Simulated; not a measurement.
Single-point calculation, with input and output: CAlClFN

- system: CAlClFN
- method: CCSD(T)/def2-SVP, RHF

The geometry was optimised with wB97X-V/def2-SVP.

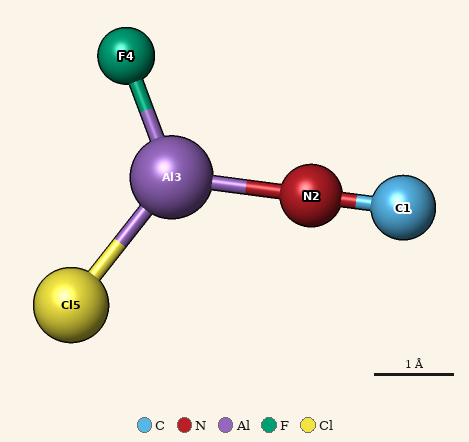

Fig. 1: The structure as given in the input (ball-and-stick view, seen on its broad side; atoms are numbered from 1 in the order of the input). Sticks mark near contacts. Bond lengths as drawn: Al–Cl 2.06 Å, Al–F 1.65 Å, Al–N 1.79 Å and C–N 1.18 Å.

## Input
```yaml
crystal:
  periodic: [false, false, false]
  atoms:
    - symbol: C
      position_ang: [-1.035274, -0.296477, 1.430914]
    - symbol: N
      position_ang: [-0.342549, -0.157278, 0.483430]
    - symbol: Al
      position_ang: [0.707170, 0.053350, -0.951946]
    - symbol: F
      position_ang: [1.374065, -1.291924, -1.632190]
    - symbol: Cl
      position_ang: [1.064688, 1.929628, -1.730408]
basis:
  gaussian:
    orbitals: def2-SVP
correlation:
  method: ccsd_t
  frozen_orbitals: {Al: 5, C: 1, Cl: 5, F: 1, "N": 1}
scf:
  omitted_lower_state_checks: [cluster_reference, increment]
```

Hardware: 1 thread of Arm Neoverse V1, 24 GiB of memory available, shared host.

Run as:
```bash
dft run in.yaml --threads 1 --pin off --max-ram 3480MiB --events-out events.jsonl --progress --plain --runs-dir runs
```

## What the program printed
```
Functional definition: HF
  name "HF"
  exchange = exact_x
  correlation = 0
these checks for a lower state are left out or cut short: cluster_reference, increment
731 factors; integrals over basis functions are off by at most 6.8e-4 eV
mean field evaluation 1: about -24296.3881 eV, gradient 3.5e1 eV
mean field evaluation 2: about -24296.4524 eV, gradient 3.5e1 eV
mean field evaluation 4: about -24298.9852 eV, gradient 2.8e0 eV
mean field evaluation 8: about -24299.0191 eV, gradient 9.6e-2 eV
mean field -24299.01915190 eV, -892.9724833655 hartree, gradient 2.1e-6 eV, S^2 0.000000; 0 other end points of the search recorded, 0 dependent functions left out
13 core orbitals not correlated: weight in the atoms' cores, before any rotation towards them, 1.000 or more for the frozen orbitals, at most 0.000 for the correlated occupied ones
reference -24299.01915190 eV, -892.9724833655 hartree; 13, 13 occupied and 52, 52 virtual orbitals, 731 factors
second order -17.06748698 eV of doubles, -0.00000000 eV of singles
cycle   1  -17.17359401 eV  change   -1.1e-1 eV  update   1.1e-1
cycle   2  -17.61247336 eV  change   -4.4e-1 eV  update   3.2e-2
cycle   3  -17.73081160 eV  change   -1.2e-1 eV  update   1.8e-2
cycle   4  -17.72499157 eV  change    5.8e-3 eV  update   4.0e-3
cycle   5  -17.72317458 eV  change    1.8e-3 eV  update   1.7e-3
cycle   6  -17.72363229 eV  change   -4.6e-4 eV  update   6.0e-4
cycle   7  -17.72355898 eV  change    7.3e-5 eV  update   2.2e-4
cycle   8  -17.72352429 eV  change    3.5e-5 eV  update   7.9e-5
cycle   9  -17.72353206 eV  change   -7.8e-6 eV  update   3.6e-5
cycle  10  -17.72353273 eV  change   -6.7e-7 eV  update   1.1e-5
perturbative correction -0.50735194 eV, -0.0186448399 hartree
Total energy: -24317.25003656 eV, -893.6424560197 hartree
Checks for a lower state left out: cluster_reference, increment
```

## Key numbers

```tsv
quantity	value
outcome	converged
total energy	−893.642456 hartree
SCF energy	−892.972483 hartree
MP2 energy	−893.599702 hartree
CCSD energy	−893.623811 hartree
correlation energy	−0.669973 hartree
(T) correction	−0.018645 hartree
basis functions	78
T1 diagnostic	0.015
SCF solution under orbital rotations	stable
wall time	3.6 s
peak memory	0.2 GiB
```
